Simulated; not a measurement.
# Ta2NF2 monolayer: following an unstable mode, part 3 of 3

Aim: this structure of Ta2NF2 monolayer is to be tested for unstable modes, and one is followed downhill.

DFT PBE, scalar-relativistic, plane waves, PAW.

So far. Step 4 (The mode frozen in, largest atomic shift 0.22 Å): The energy, extrapolated to zero smearing, is -9.76 meV/atom against the undistorted cell. Step 5 (Energy along the mode, all amplitudes (two of the runs …): The lowest of the steps tried is at 0.22 Å, 9.76 meV/atom below the parent; the bottom of the well need not coincide with a step.

### Step 6. Relaxing from the distorted cell (continued)

The steps of the relaxation (22 of 34):

| step | energy less that of the first step (eV) | largest force component (eV/Å) | volume (Å³) |
| --- | --- | --- | --- |
| 1 | 0.0000 | 0.7299 | 627.22 |
| 3 | -0.2714 | 1.4862 | 566.47 |
| 4 | -0.4134 | 0.7169 | 586.48 |
| 6 | -0.5634 | 0.3997 | 576.10 |
| 7 | -0.5861 | 0.2213 | 577.99 |
| 9 | -1.1967 | 0.8770 | 577.00 |
| 10 | -1.3762 | 0.4377 | 582.31 |
| 12 | -1.5655 | 0.6295 | 577.63 |
| 14 | -1.6346 | 0.3332 | 585.96 |
| 15 | -1.6491 | 0.1314 | 587.29 |
| 17 | -1.6522 | 0.0078 | 586.46 |
| 18 | -1.6522 | 0.0066 | 586.46 |
| 20 | -1.6523 | 0.0040 | 586.40 |
| 21 | -1.6523 | 0.0006 | 586.42 |
| 23 | -1.6977 | 0.0447 | 588.19 |
| 25 | -1.6984 | 0.0171 | 589.18 |
| 26 | -1.6982 | 0.0109 | 589.36 |
| 28 | -1.6983 | 0.0022 | 589.30 |
| 29 | -1.6983 | 0.0013 | 589.31 |
| 31 | -1.7008 | 0.0064 | 589.66 |
| 32 | -1.7009 | 0.0046 | 589.56 |
| 34* | -1.7010 | 0.0006 | 589.56 |

Relaxation steps marked * repeat the geometry before them on a plane-wave basis chosen anew for their cell, so energy and pressure can jump there. Other such steps can lie between the rows shown.

The run keeps the 4 symmetry operations that it works with, so distortions that break them were not tested.

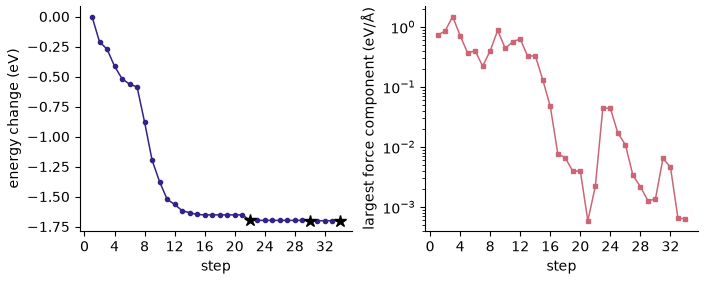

Energy and largest force along the relaxation. Stars mark steps on a basis chosen anew.

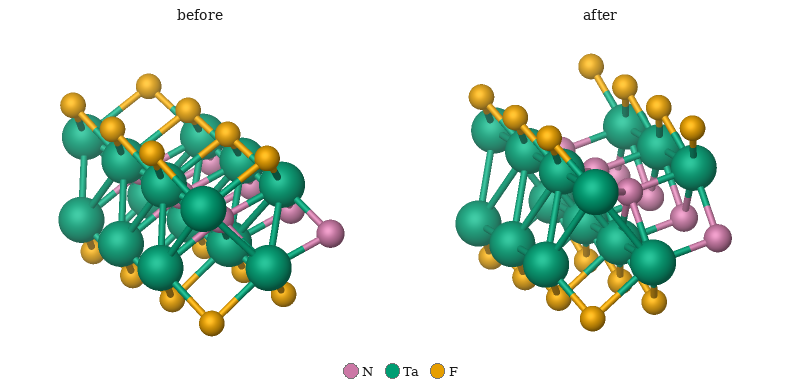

Before and after, at one scale.

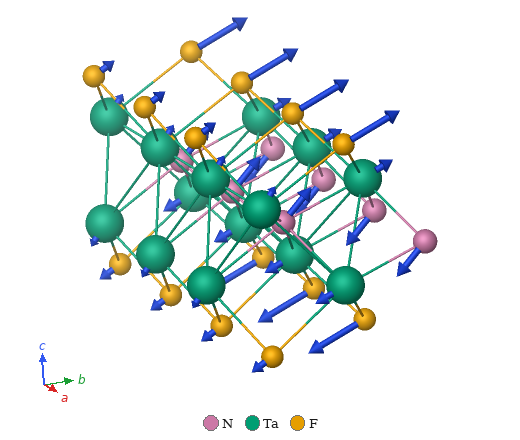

Displacements in the relaxation, exaggerated, measured against the changing cell; the longest in the cell stands for 1.04 Å. 3×1×1 cells are drawn. Some periodic images of atoms are drawn too.

```
cell as run  before  after   change
      a (Å)   3.303  2.830  -14.3 %
      b (Å)   5.720  6.276   +9.7 %
```

The atoms that moved most (Å, along periodic axes as changes of fractional coordinates times the final cell, across vacuum about the mean position):

```csv
atom,dx,dy,dz,length
F10,0.000,-0.946,-0.422,1.036
F8,0.000,0.946,0.422,1.036
N2,0.000,0.441,0.452,0.631
N1,0.000,-0.441,-0.452,0.631
Ta6,0.000,-0.328,-0.150,0.361
Ta4,0.000,0.328,0.150,0.361
F9,0.000,-0.261,-0.152,0.303
F7,0.000,0.261,0.152,0.303
```

The relaxed structure:

```
N Ta F
1.0
     2.82957    0.00000    0.00000
     0.00000    6.27577    0.00000
     0.00000    0.00000   33.20000
N Ta F
2 4 4
Cartesian
  0.0000 -0.4997 9.3343
  1.4148 3.6376 10.6657
  2.8296 2.1216 11.1565
  1.4148 5.6402 11.1346
  1.4148 1.0163 8.8435
  2.8296 3.7735 8.8654
  1.4148 1.2789 12.5546
  2.8296 5.1582 12.6677
  2.8296 1.8590 7.4454
  1.4148 4.2555 7.3323
```

This step gave:

```yaml
area_per_atom: 1.776 Å²
```

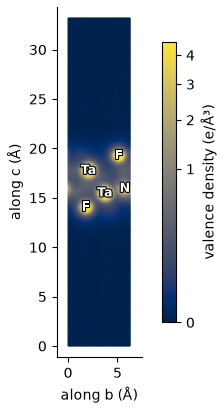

Valence density in the bc plane at fractional x = 0.000, with atoms of N and Ta and F within 0.2 Å of it. It is the smooth field of the valence electrons, not physical close to the nuclei. The colour scale is stretched toward low values.

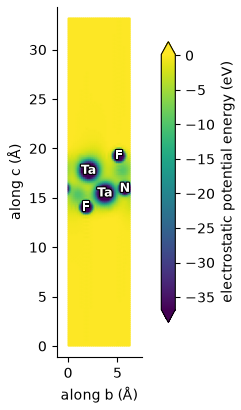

Electrostatic potential energy in the bc plane at fractional x = 0.000, with atoms of N and Ta and F within 0.2 Å of it. With pseudopotentials it is smooth inside the atoms' cores, unlike the true potential.

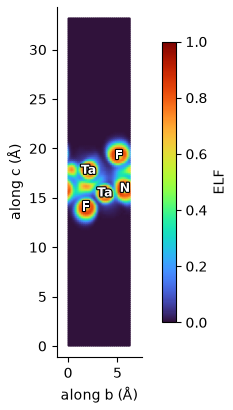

ELF in the bc plane at fractional x = 0.000, with atoms of N and Ta and F within 0.2 Å of it. It is the smooth field of the valence electrons, not physical close to the nuclei.

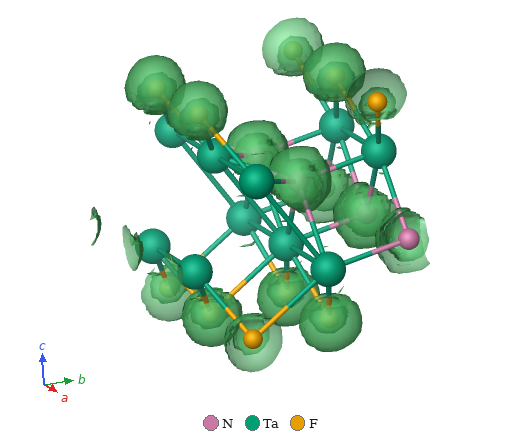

Surface of ELF = 0.77. 2×1×1 cells are drawn.

The distorted start has space group P2_1/m; the relaxation ends in P2_1/m.

### Step 7. Results

| Item | Value |
| --- | --- |
| unstable mode of the parent | q = (0, -0.5, 0), 124i cm⁻¹ |
| depth at the lowest point sampled | 9.76 meV/atom |
| largest atomic shift at that point | 0.22 Å |
| space group reached (within 0.01 Å) | P2_1/m |
| energy gained over the parent (first relaxation, on the mesh of the frozen mode) | 180 meV/atom |
| area per atom, phase reached | 1.78 Å² |

**Reading.** Along this mode the structure falls into P2_1/m, 180 meV/atom below the parent. At the parent's cell the well is 9.758 meV/atom deep on the steps tried, with its lowest point at a shift of 0.22 Å. Relaxing atoms and cell changes the gain by +170.09 meV/atom against the lowest step (energies at zero smearing). Most of the total comes from this relaxation. The modes of the phase reached were not computed on this path. Of the 2 patterns followed to their end from this parent, this one reaches the lowest energy. Each path keeps the symmetry of its pattern, so a lower phase may lie along a pattern not tried. With no gap, or one that is small against the smearing, the frequencies hang on the k mesh and the smearing, most of all near Kohn anomalies. The phonon runs are without spin polarisation, although the cell has an odd electron count. In a sheet or slab the interpolated bending branch near Γ is rough, since the rotational sum rule isn't imposed. Spin-orbit coupling is left out, which can matter for the heavy elements here. A phonon run warned that its eigensolver left some bands unconverged in a pass. The starting cell was built on a prototype and not taken from a measurement.

Measured cost of this study's runs, whether or not they are used above (PBE, Ta2NF2, cutoff 420 eV), all on 8 threads of Arm Neoverse V2, shared host:

| run | atoms | k-mesh | q-mesh | runs | wall time |
| --- | --- | --- | --- | --- | --- |
| DFPT phonons | 5 | 12×12×1 | 6×6×1 | 1 | 15 min |
| SCF | 10 | 12×6×1 | – | 2 | 9 to 10 s each |
| cell relaxation | 10 | 12×6×1 | – | 1 | 6.4 min |

[Logs are printed without paths, hosts, clocks, repeated set-up lines and the standing remarks that a program may print on its own settings, such as how far it seeks lower states.]

[Hosts, paths, dates, database ids (printed as entryN), source tags and the programs' standing remarks are cut or masked in the printed files.]
